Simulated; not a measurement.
## Sr chain started as a zigzag: one chain at several levels of theory

Wanted: the relaxed geometry and the open channels of the Sr chain started as a zigzag, by several methods.

Program: an electronic-structure code. Level of theory: DFT PBE, plane waves, PAW; relaxation of a chain's period, in the first sound run; inputs show where later runs differ. Results are calculated unless marked as measured.

In doubt: warnings of the run leave room for a lower electronic state, so energies may not be the lowest and differences between runs may mislead.

## 1. Starting point

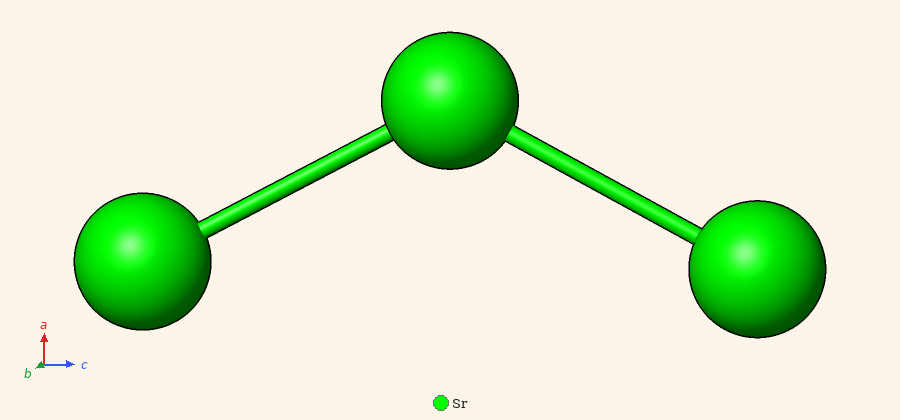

The cell as given, from the side, with the c axis across the page (strontium green). Some periodic images of atoms are drawn too.

The cell holds 2 atoms: 2 Sr. Its edges and angles: a = 13.500 Å, b = 12.000 Å, c = 6.543 Å, α = 90.0°, β = 90.0°, γ = 90.0°. Vacuum lies along a and b. The structure's axis is c.

## 2. Relaxation of atoms and period, level PBE, cutoff 420 eV

Band widths follow the bond lengths, so the chain is relaxed first. The atoms and the third cell vector are free; the box across stays fixed as vacuum. Moments are seeded so that a magnetic state can form if it lies lower. A Fermi-Dirac smearing is set since the result may be a metal. The pressure printed is a third of the stress's trace over the whole box, vacuum included; only the stress along the axis is relaxed.

The input, input.yaml:

```yaml
crystal:
  lattice:
    - [13.5, 0.0, 0.0]
    - [0.0, 12.0, 0.0]
    - [0.0, 0.0, 6.5426416631]
  atoms:
    - { symbol: Sr, position: [0.435578069, 0.5, 0.0], spin: 0.5 }
    - { symbol: Sr, position: [0.564421931, 0.5, 0.5], spin: 0.5 }
magnetization:
  spin_polarized: true
kpoints:
  mp_grid: { grid: [1, 1, 13] }
scf:
  occupations: { method: fermi_dirac, width: 0.05 }
hamiltonian:
  xc: pbe
relax:
  cell: { fix: [a, b, alpha, beta, gamma] }
  max_steps: 60
```

Command:

```console
> dft run input.yaml --threads 4 --pin off --max-ram 16384MiB --backend cpu --events-out ev --progress --plain --runs-dir out
```

Numbers of over 12 decimals in the logs are rounded to 6 here.

Output:

```text
Engine: dft, aarch64-unknown-linux-gnu
Pseudopotentials: kind: paw
Pseudopotential: Sr, paw, valence charge 10, recommended cutoff 420 eV (normal), Sr.paw
Functional definition: PBE
  parameter kappa = 0.804
  parameter beta = 0.066725
  exchange = pbe_x(kappa = kappa, mu = beta*pi^2/3)
  correlation = pbe_c(beta = beta)
Crystal: 2 atoms, lattice volume = 1059.908 Å³
Basis set: ecut = 420 eV, 20661 PW (Γ), exchange–correlation on 192×162×90 points (8 copies of the dense FFT grid, shifted against one another)
Bands: 15, of which v1, the nominal top of the filled ones, is band 10 counted from 1 (9 counted from 0)
Symmetry: 8 space group operations
Space group: Pmma (ITA 51), of the structure as read, at distance tolerance 1.0e-4 Å
Magnetic group: BNS 51.289 (UNI 387), of the structure as read, at distance tolerance 1.0e-4 Å
k-points: 7 of 13
Non-local potential: Sr, projectors of the file, l = 0: 3, l = 1: 2, l = 2: 2
PAW form: soft (Blöchl's): semilocal exchange-correlation on the pseudo side does not see the compensation charge
PAW one-centre angular grid: Sr, 110 points (default); XC on 64 Gauss nodes
Initial density: superposition of atomic densities (neutral atoms: chi_scale 0, normalization atom)
Starting moments: Σ|m| = 1 μB on 2 of 2 sites
Initial wavefunctions: pseudopotential atomic-orbital guess
Functional: x = pbe(κ = 0.804, μ = 0.219515), c = pbe(β = 0.066725)
SCF iter   1: F=—  HF=-7085.522661 eV  |F-HF|=—  |Δ(HF+E_count)|=         —  Δρ=4.50e-3 (↑4.11e-3 ↓4.50e-3)  dr2=1.26e0  dr2_m=1.15e-1  M=0.404 μB ∫|m|=0.405 μB  β_m=0.30  ethr=3.10e-3  ⟨swp⟩=11.8  Hψ=1926  notcnv=0
preconditioner: auto → LDOS  [metal: Δε(μ)=0.024 eV  Ē_g=1.737 eV  σ=0.050 eV  W_gap=0.12  n_scr=48 (ndim 8)  ℏωp=2.3 eV  f_vac=0.689  D(μ)=6.05/eV (n_scr^D=12)]
spin=Collinear: LDOS preconditioning applied to the charge; magnetization (m = ρ↑ − ρ↓) channel mixes plain (no charge-response kernel on spin).
SCF iter   2: F=—  HF=-7085.449526 eV  |F-HF|=—  |Δ(HF+E_count)|=   7.31e-2  Δρ=3.26e-3 (↑3.00e-3 ↓3.26e-3)  dr2=7.22e-1  dr2_m=5.83e-2  M=0.417 μB ∫|m|=0.420 μB  β_m=0.30  ethr=3.10e-3  ⟨swp⟩=1.0  Hψ=322  notcnv=0
SCF iter   3: F=—  HF=-7085.331165 eV  |F-HF|=—  |Δ(HF+E_count)|=   1.18e-1  Δρ=1.95e-3 (↑1.93e-3 ↓1.95e-3)  dr2=2.12e-2  dr2_m=3.31e-2  M=0.258 μB ∫|m|=0.279 μB  β_m=0.30  ethr=3.10e-3  ⟨swp⟩=2.6  Hψ=317  notcnv=0
SCF iter   4: F=—  HF=-7085.357675 eV  |F-HF|=—  |Δ(HF+E_count)|=   2.65e-2  Δρ=1.37e-3 (↑1.32e-3 ↓1.37e-3)  dr2=1.36e-2  dr2_m=1.65e-2  M=0.283 μB ∫|m|=0.308 μB  β_m=0.30  ethr=1.06e-4  ⟨swp⟩=3.7  Hψ=406  notcnv=0
SCF iter   5: F=—  HF=-7085.368087 eV  |F-HF|=—  |Δ(HF+E_count)|=   1.04e-2  Δρ=9.59e-4 (↑9.44e-4 ↓9.59e-4)  dr2=2.46e-3  dr2_m=8.45e-3  M=0.271 μB ∫|m|=0.304 μB  β_m=0.30  ethr=6.79e-5  ⟨swp⟩=2.4  Hψ=314  notcnv=0
SCF iter   6: F=—  HF=-7085.372010 eV  |F-HF|=—  |Δ(HF+E_count)|=   3.92e-3  Δρ=6.75e-4 (↑6.75e-4 ↓6.70e-4)  dr2=8.08e-4  dr2_m=4.31e-3  M=0.268 μB ∫|m|=0.310 μB  β_m=0.30  ethr=1.23e-5  ⟨swp⟩=2.3  Hψ=346  notcnv=0
SCF iter   7: F=—  HF=-7085.374046 eV  |F-HF|=—  |Δ(HF+E_count)|=   2.04e-3  Δρ=4.83e-4 (↑4.75e-4 ↓4.83e-4)  dr2=1.58e-4  dr2_m=2.18e-3  M=0.272 μB ∫|m|=0.319 μB  β_m=0.30  ethr=4.04e-6  ⟨swp⟩=3.1  Hψ=403  notcnv=0
Mixer restart at iter 7: flushing history
spin-set hold released at iteration 7 (site moments contracting): the magnetisation degrees of freedom join the quasi-Newton model from the next iteration; the mixer history was flushed
SCF iter   8: F=—  HF=-7085.375217 eV  |F-HF|=—  |Δ(HF+E_count)|=   1.17e-3  Δρ=3.42e-4 (↑3.39e-4 ↓3.42e-4)  dr2=9.63e-5  dr2_m=1.10e-3  M=0.280 μB ∫|m|=0.333 μB  β_m=0.65  ethr=7.90e-7  ⟨swp⟩=2.0  Hψ=253  notcnv=0
SCF iter   9: F=—  HF=-7085.377768 eV  |F-HF|=—  |Δ(HF+E_count)|=   2.55e-3  Δρ=1.07e-4 (↑1.07e-4 ↓6.89e-5)  dr2=1.60e-4  dr2_m=6.89e-5  M=0.335 μB ∫|m|=0.404 μB  β_m=0.82  ethr=4.81e-7  ⟨swp⟩=3.5  Hψ=456  notcnv=0
SCF iter  10: F=—  HF=-7085.378613 eV  |F-HF|=—  |Δ(HF+E_count)|=   8.45e-4  Δρ=1.21e-4 (↑1.21e-4 ↓7.43e-5)  dr2=2.87e-4  dr2_m=8.34e-5  M=0.372 μB ∫|m|=0.443 μB  β_m=0.91  ethr=4.81e-7  ⟨swp⟩=3.1  Hψ=340  notcnv=0
SCF iter  11: F=-7085.382609 eV  HF=-7085.382006 eV  |F-HF|=6.03e-4  |Δ(HF+E_count)|=   3.39e-3  Δρ=1.47e-4 (↑1.47e-4 ↓8.20e-5)  dr2=8.25e-4  dr2_m=9.76e-5  M=0.509 μB ∫|m|=0.584 μB  β_m=0.59  ethr=4.81e-7  ⟨swp⟩=4.4  Hψ=543  notcnv=0
SCF iter  12: F=-7085.384477 eV  HF=-7085.384160 eV  |F-HF|=3.17e-4  |Δ(HF+E_count)|=   2.15e-3  Δρ=1.11e-4 (↑1.11e-4 ↓5.79e-5)  dr2=5.27e-4  dr2_m=5.01e-5  M=0.604 μB ∫|m|=0.680 μB  β_m=0.96  ethr=4.81e-7  ⟨swp⟩=3.8  Hψ=537  notcnv=0
SCF iter  13: F=-7085.385354 eV  HF=-7085.385297 eV  |F-HF|=5.65e-5  |Δ(HF+E_count)|=   1.14e-3  Δρ=3.25e-5 (↑3.25e-5 ↓2.05e-5)  dr2=1.36e-5  dr2_m=5.72e-6  M=0.678 μB ∫|m|=0.759 μB  β_m=0.98  ethr=4.81e-7  ⟨swp⟩=3.7  Hψ=557  notcnv=0
SCF iter  14: F=-7085.384425 eV  HF=-7085.383530 eV  |F-HF|=8.95e-4  |Δ(HF+E_count)|=   1.77e-3  Δρ=1.31e-4 (↑1.31e-4 ↓1.11e-4)  dr2=2.83e-4  dr2_m=1.28e-4  M=0.776 μB ∫|m|=0.873 μB  β_m=0.98  ethr=6.79e-8  ⟨swp⟩=5.0  Hψ=741  notcnv=0  recentre
SCF iter  15: F=-7085.385332 eV  HF=-7085.385288 eV  |F-HF|=4.46e-5  |Δ(HF+E_count)|=   1.76e-3  Δρ=3.54e-5 (↑3.54e-5 ↓2.57e-5)  dr2=3.31e-5  dr2_m=7.68e-6  M=0.672 μB ∫|m|=0.755 μB  β_m=0.82  ethr=6.79e-8  ⟨swp⟩=5.0  Hψ=729  notcnv=0
SCF iter  16: F=-7085.385412 eV  HF=-7085.385401 eV  |F-HF|=1.03e-5  |Δ(HF+E_count)|=   1.13e-4  Δρ=1.54e-5 (↑1.54e-5 ↓1.10e-5)  dr2=4.53e-6  dr2_m=1.52e-6  M=0.687 μB ∫|m|=0.772 μB  β_m=0.88  ethr=6.79e-8  ⟨swp⟩=3.1  Hψ=421  notcnv=0
SCF iter  17: F=-7085.385429 eV  HF=-7085.385429 eV  |F-HF|=2.96e-8  |Δ(HF+E_count)|=   2.75e-5  Δρ=5.45e-7 (↑5.07e-7 ↓5.45e-7)  dr2=1.48e-8  dr2_m=1.17e-9  M=0.699 μB ∫|m|=0.785 μB  β_m=0.94  ethr=5.00e-10  ⟨swp⟩=4.4  Hψ=1092  notcnv=0
SCF iter  18: F=-7085.385429 eV  HF=-7085.385429 eV  |F-HF|=3.73e-8  |Δ(HF+E_count)|=   4.97e-8  Δρ=8.72e-7 (↑8.72e-7 ↓7.56e-7)  dr2=2.16e-8  dr2_m=5.31e-9  M=0.700 μB ∫|m|=0.786 μB  β_m=0.97  ethr=7.42e-11  ⟨swp⟩=5.0  Hψ=682  notcnv=0
SCF iter  19: F=-7085.385429 eV  HF=-7085.385429 eV  |F-HF|=6.13e-10  |Δ(HF+E_count)|=   1.02e-7  Δρ=9.80e-8 (↑9.80e-8 ↓6.90e-8)  dr2=1.41e-10  dr2_m=5.16e-11  M=0.699 μB ∫|m|=0.785 μB  β_m=0.99  ethr=7.42e-11  ⟨swp⟩=5.2  Hψ=699  notcnv=0
SCF iter  20: F=-7085.385429 eV  HF=-7085.385429 eV  |F-HF|=1.86e-10  |Δ(HF+E_count)|=   1.15e-9  Δρ=5.30e-8 (↑5.30e-8 ↓3.78e-8)  dr2=3.06e-11  dr2_m=1.77e-11  M=0.699 μB ∫|m|=0.785 μB  ethr=1.00e-12  ⟨swp⟩=3.0  Hψ=456  notcnv=0
[...]
relax step  13: F+E_penalty+E_count = -7086.39983865 eV  Δ(F+E_penalty+E_count) = -2.073e-2 eV  max|allowed force component| = 5.092e-2 eV/Å  Δτ_max = 0.0150 Å  P = -0.026 GPa  Ω = 705.211 Å³  energy of the carried Pulay correction = +3.606e-4 eV  fix = [a, b, alpha, beta, gamma]  reactions: a -0.006, b -0.004 GPa  (14 SCF iters, dr2 threshold 2.00e-7 eV, accepted)
relax step  14: F+E_penalty+E_count = -7086.40230614 eV  Δ(F+E_penalty+E_count) = -2.467e-3 eV  max|allowed force component| = 4.468e-2 eV/Å  Δτ_max = 0.0443 Å  P = +0.026 GPa  Ω = 694.426 Å³  energy of the carried Pulay correction = +3.739e-4 eV  fix = [a, b, alpha, beta, gamma]  reactions: a +0.070, b -0.003 GPa  (15 SCF iters, accepted)
relax step  15: F+E_penalty+E_count = -7086.40301172 eV  Δ(F+E_penalty+E_count) = -7.056e-4 eV  max|allowed force component| = 2.095e-2 eV/Å  Δτ_max = 0.0305 Å  P = +0.005 GPa  Ω = 695.324 Å³  energy of the carried Pulay correction = +3.728e-4 eV  fix = [a, b, alpha, beta, gamma]  reactions: a +0.018, b -0.003 GPa  (15 SCF iters, accepted)
relax step  16: F+E_penalty+E_count = -7086.40322717 eV  Δ(F+E_penalty+E_count) = -2.154e-4 eV  max|allowed force component| = 6.391e-5 eV/Å  Δτ_max = 0.0102 Å  P = +0.011 GPa  Ω = 695.213 Å³  energy of the carried Pulay correction = +3.729e-4 eV  fix = [a, b, alpha, beta, gamma]  reactions: a +0.035, b -0.003 GPa  (11 SCF iters, accepted)
Basis set: ecut = 420 eV, 13575 PW (Γ), exchange–correlation on 192×162×60 points (8 copies of the dense FFT grid, shifted against one another)
Initial wavefunctions: pseudopotential atomic-orbital guess (no wavefunctions were taken with the density)
iter 1 solved again at ethr=4.10e-5 eV; its pass at ethr=3.10e-3 eV (dr2=8.21e-3 eV) is discarded
SCF iter   1: F=—  HF=-7086.403057 eV  |F-HF|=—  |Δ(HF+E_count)|=         —  Δρ=1.09e-5 (↑1.09e-5 ↓1.09e-5)  dr2=7.68e-7  dr2_m=1.14e-11  M=0.000 μB ∫|m|=0.000 μB  β_m=0.30  ethr=4.10e-5  ⟨swp⟩=2.9  Hψ=2234  notcnv=0
eigensolver tolerance schedule: the retry pair's looser diagonalisation over-reported the residual by 10679.89 of it (diagonalisation noise at an unbounded share of the residual, at the tolerance the schedule requests for it); recorded, not acted on — ethr = c·dr2/N_el stays at c = 1.0e-1
preconditioner: auto → LDOS  [metal: Δε(μ)=0.066 eV  Ē_g=1.843 eV  σ=0.050 eV  W_gap=0.31  n_scr=32 (ndim 8)  ℏωp=2.8 eV  f_vac=0.634  D(μ)=3.72/eV (n_scr^D=10)]
spin=Collinear: LDOS preconditioning applied to the charge; magnetization (m = ρ↑ − ρ↓) channel mixes plain (no charge-response kernel on spin).
SCF iter   2: F=—  HF=-7086.403113 eV  |F-HF|=—  |Δ(HF+E_count)|=   5.61e-5  Δρ=6.19e-6 (↑6.19e-6 ↓6.19e-6)  dr2=1.65e-7  dr2_m=1.11e-11  M=0.000 μB ∫|m|=0.000 μB  β_m=0.28  ethr=3.84e-9  ⟨swp⟩=3.9  Hψ=540  notcnv=0
SCF iter   3: F=—  HF=-7086.403113 eV  |F-HF|=—  |Δ(HF+E_count)|=   3.54e-7  Δρ=4.77e-6 (↑4.77e-6 ↓4.76e-6)  dr2=8.23e-8  dr2_m=1.09e-11  M=0.000 μB ∫|m|=0.000 μB  β_m=0.64  ethr=8.24e-10  ⟨swp⟩=1.0  Hψ=210  notcnv=0
SCF iter   4: F=—  HF=-7086.403114 eV  |F-HF|=—  |Δ(HF+E_count)|=   5.77e-7  Δρ=4.57e-7 (↑4.52e-7 ↓4.57e-7)  dr2=1.99e-9  dr2_m=1.24e-11  M=0.000 μB ∫|m|=0.000 μB  β_m=0.66  ethr=4.12e-10  ⟨swp⟩=2.1  Hψ=319  notcnv=0
SCF iter   5: F=—  HF=-7086.403114 eV  |F-HF|=—  |Δ(HF+E_count)|=   9.50e-9  Δρ=2.39e-7 (↑2.27e-7 ↓2.39e-7)  dr2=9.81e-10  dr2_m=1.59e-11  M=0.000 μB ∫|m|=0.000 μB  β_m=0.76  ethr=9.96e-12  ⟨swp⟩=2.3  Hψ=371  notcnv=0
SCF iter   6: F=—  HF=-7086.403114 eV  |F-HF|=—  |Δ(HF+E_count)|=  2.58e-10  Δρ=1.26e-7 (↑1.17e-7 ↓1.26e-7)  dr2=1.33e-10  dr2_m=2.45e-11  M=0.000 μB ∫|m|=0.000 μB  β_m=0.88  ethr=4.90e-12  ⟨swp⟩=2.8  Hψ=363  notcnv=0
SCF iter   7: F=—  HF=-7086.403114 eV  |F-HF|=—  |Δ(HF+E_count)|=  8.71e-10  Δρ=9.41e-8 (↑9.05e-8 ↓9.41e-8)  dr2=1.91e-11  dr2_m=4.41e-11  M=0.000 μB ∫|m|=0.000 μB  β_m=0.94  ethr=1.00e-12  ⟨swp⟩=5.2  Hψ=1133  notcnv=0
SCF iter   8: F=—  HF=-7086.403114 eV  |F-HF|=—  |Δ(HF+E_count)|=  7.16e-10  Δρ=1.04e-7 (↑1.01e-7 ↓1.04e-7)  dr2=1.31e-11  dr2_m=5.98e-11  M=0.000 μB ∫|m|=0.000 μB  β_m=0.97  ethr=1.00e-12  ⟨swp⟩=7.6  Hψ=935  notcnv=0
SCF iter   9: F=-7086.403114 eV  HF=-7086.403114 eV  |F-HF|=1.80e-10  |Δ(HF+E_count)|=   2.02e-9  Δρ=6.37e-8 (↑6.19e-8 ↓6.37e-8)  dr2=1.87e-11  dr2_m=1.49e-11  M=0.000 μB ∫|m|=0.000 μB  ethr=1.00e-12  ⟨swp⟩=8.9  Hψ=1070  notcnv=0
the starting moments were not kept: the SCF closed with an absolute magnetisation of 1.2e-4 μB, where they sum to 1 μB in size (2 sites). That is at most 0.1 of that sum.
SCF 17 converged in 9 iterations: F = -7086.403114 eV  dr2 = 1.87e-11
relax step  17: F+E_penalty+E_count = -7086.40311398 eV  Δ(F+E_penalty+E_count) = +1.132e-4 eV  max|allowed force component| = 8.909e-5 eV/Å  Δτ_max = 0.0000 Å  P = +0.011 GPa  Ω = 695.213 Å³  fix = [a, b, alpha, beta, gamma]  reactions: a +0.035, b -0.003 GPa  stress off target by 1.38e-3 GPa on what of the cell is left free  SCF on the basis re-selected at this cell (its energy is not comparable with the rows above)  (9 SCF iters)
basis re-selected at this cell: Δ(F+E_penalty+E_count) = +1.132e-4 eV, ΔP = -0.000 GPa vs the last step (what re-selecting the basis moved, of the pressure what is left beyond the Pulay correction that the steps carried, after the strain that the cell walked since its last selection, with what the two solves' SCF thresholds leave and, on support functions, any second-order correction that the steps lacked; it is no measure of the basis error at this ecutwfc). The dense FFT grid was sized anew with the basis: this SCF ran on 96×81×30 points, the steps before it on 96×81×45, so part of this shift can come from that change (see relax.cell in the input reference). [rest of the remark cut]
SCF converged after 9 iterations
Magnetization: 0.0001 μB (10.0001 up, 9.9999 down)
Absolute magnetization: 0.0001 μB (∫|ρ↑−ρ↓|, with the PAW one-centre terms)
Spin contamination: 0.0000 ħ² per cell (⟨S²⟩ above its minimum at these occupations)
Per-site moments (μB) at R_I (Å): [(1.1020229213632029e-5, 1.705520), (1.1020229213696973e-5, 1.705520)]
Free energy (F): -7086.403114 eV
Harris-Foulkes:  -7086.403114 eV  (|F-HF|=1.80e-10)
Internal energy: -7086.373464 eV  (E = F + TS)
E sigma→0 (E₀):  -7086.388289 eV
Entropy (-TS):   -0.029650 eV (-14.825 meV/atom)
Fermi energy:    -1.010062 eV
--- Per-component energies (eV) ---
  E_band       = -410.453217
  E_kinetic    = 478.252944
  E_local      = -3239.184024  (includes V_loc(G=0)·N_el)
  E_nonlocal   = 407.255171
  E_hartree    = 1169.573778
  E_xc         = -339.353081
  E_vxc        = -314.317866  (∫ρ·V_xc dr)
  E_paw        = -5389.588137  (= ΣΔE_a)
  E_vpaw       = -81.606989  (= ΣTr[D̂ρ^β])
  E_aug_tail   = -0.000002  (compensation charges beyond the density's cutoff)
  E_ewald      = -173.330112
  E_smearing   = -0.029650  (= −TS)
  E_closure    = 0.000000  (closes the sum)
  Σ components = -7086.403114   (vs F -7086.403114, Δ=0.00e0)
--- Forces (eV/Å), atoms counted from 1 ---
  atom   1  Sr    -0.00008909    -0.00000000    -0.00000000
  atom   2  Sr     0.00008909     0.00000000     0.00000000
  max |Σ_I F_I| component: 1.36e-20 eV/Å
--- Stress (GPa, compression-positive) ---
        0.034539       0.000000      -0.000000
        0.000000      -0.003362      -0.000000
       -0.000000      -0.000000       0.001378
  P = ⅓ Tr σ = 0.0109 GPa (0.109 kbar)
--- Relaxed structure (16 steps of the walk, 16 accepted, 1 SCFs on fresh bases) ---
  F+E_penalty+E_count = -7086.40311398 eV   max|allowed force component| = 8.909e-5 eV/Å   (the final SCF, on the basis selected at the relaxed cell)
  cell:  # Å, volume = 695.2132 Å³
    - [13.5, 0.0, 0.0]
    - [0.0, 12.0, 0.0]
    - [0.0, 0.0, 4.291440]
  atoms:
    - { symbol: Sr, position: [0.369103, 0.5, 0.0] }
    - { symbol: Sr, position: [0.630897, 0.5, 0.500000] }
```

Elapsed: 3.2 min, on 4 threads of Arm Neoverse N1, shared host; peak memory 1.1 GiB; 13 min of CPU time.

Step by step:

| step | energy less that of the first step (eV) | largest force component (eV/Å) | pressure (GPa) | volume (Å³) |
| --- | --- | --- | --- | --- |
| 1 | 0.0000 | 0.6513 | 0.19 | 1059.91 |
| 2 | -0.1944 | 0.5680 | 0.14 | 1060.41 |
| 3 | -0.3568 | 0.2688 | 0.04 | 1061.19 |
| 4 | -0.4214 | 0.0484 | -0.03 | 1050.32 |
| 5 | -0.4781 | 0.0376 | -0.07 | 997.32 |
| 6 | -0.4971 | 0.0489 | -0.08 | 982.20 |
| 7 | -0.5195 | 0.0558 | -0.09 | 966.34 |
| 8 | -0.6101 | 0.0296 | -0.11 | 915.31 |
| 9 | -0.7195 | 0.0351 | -0.10 | 863.69 |
| 10 | -0.7783 | 0.1341 | -0.16 | 832.40 |
| 11 | -0.8928 | 0.1581 | -0.15 | 779.41 |
| 12 | -0.9937 | 0.0842 | -0.08 | 727.89 |
| 13 | -1.0144 | 0.0509 | -0.03 | 705.21 |
| 14 | -1.0169 | 0.0447 | 0.03 | 694.43 |
| 15 | -1.0176 | 0.0210 | 0.00 | 695.32 |
| 16 | -1.0178 | 0.0001 | 0.01 | 695.21 |
| 17* | -1.0177 | 0.0001 | 0.01 | 695.21 |

Relaxation steps marked * repeat the geometry before them on a plane-wave basis chosen anew for their cell, so energy and pressure can jump there.

Forces are held to the 8 operations that the run works with; a distortion that breaks them can't arise in this run.

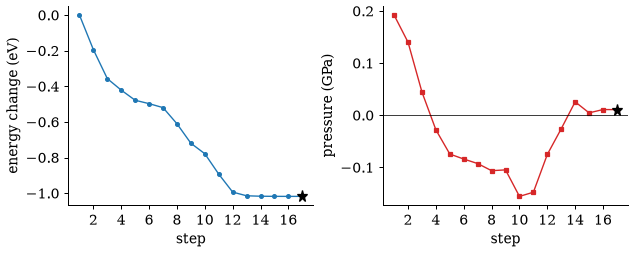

Energy and pressure along the relaxation. Stars mark steps on a basis chosen anew.

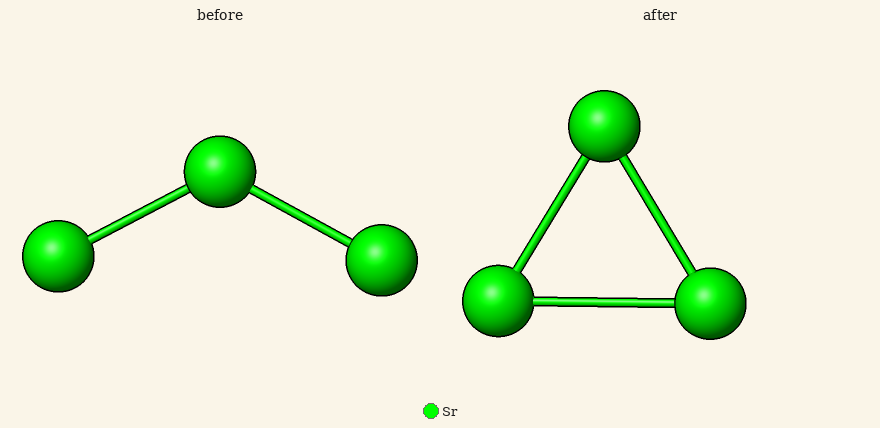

The structure before and after the relaxation, drawn at the same scale.

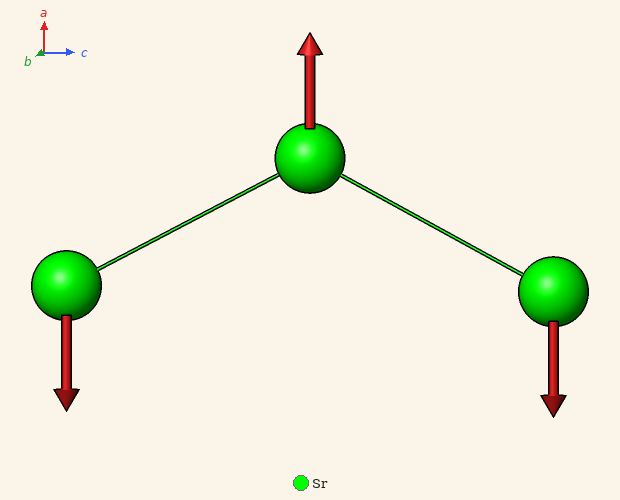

Displacements in the relaxation, exaggerated, measured against the changing cell; the longest in the cell stands for 0.90 Å. Some periodic images of atoms are drawn too.

| cell as run | before | after | change |
| --- | --- | --- | --- |
| c (Å) | 6.543 | 4.291 | -34.4 % |

The atoms that moved most (Å, along periodic axes as changes of fractional coordinates times the final cell, across vacuum about the mean position):

| atom | dx | dy | dz | length |
| --- | --- | --- | --- | --- |
| Sr1 | -0.897 | 0.000 | 0.000 | 0.897 |
| Sr2 | 0.897 | 0.000 | 0.000 | 0.897 |

The relaxed structure:

```cif
data_structure
_symmetry_space_group_name_H-M 'P 1'
_symmetry_Int_Tables_number 1
_cell_length_a 13.5000
_cell_length_b 12.0000
_cell_length_c 4.2914
_cell_angle_alpha 90.000
_cell_angle_beta 90.000
_cell_angle_gamma 90.000
_cell_volume 695.21
loop_
_atom_site_label
_atom_site_type_symbol
_atom_site_fract_x
_atom_site_fract_y
_atom_site_fract_z
_atom_site_occupancy
Sr1 Sr 0.36910 0.50000 0.00000 1
Sr2 Sr 0.63090 0.50000 0.50000 1
```

Numbers from this step:

```yaml
energy_at_zero_smearing: -7086.3883 eV
cell_length_along_the_wire: 4.291 Å
```

The cell's length comes to 4.291 Å with no moment. That is -34 % against the start, more than a small adjustment.

(Continued in part 2 of 3.)

[Logs are printed without paths, hosts, clocks, repeated set-up lines and the standing remarks that a program may print on its own settings, such as how far it seeks lower states.]

[Hosts, paths, dates, database ids (printed as entryN), source tags and the programs' standing remarks are cut or masked in the printed files.]
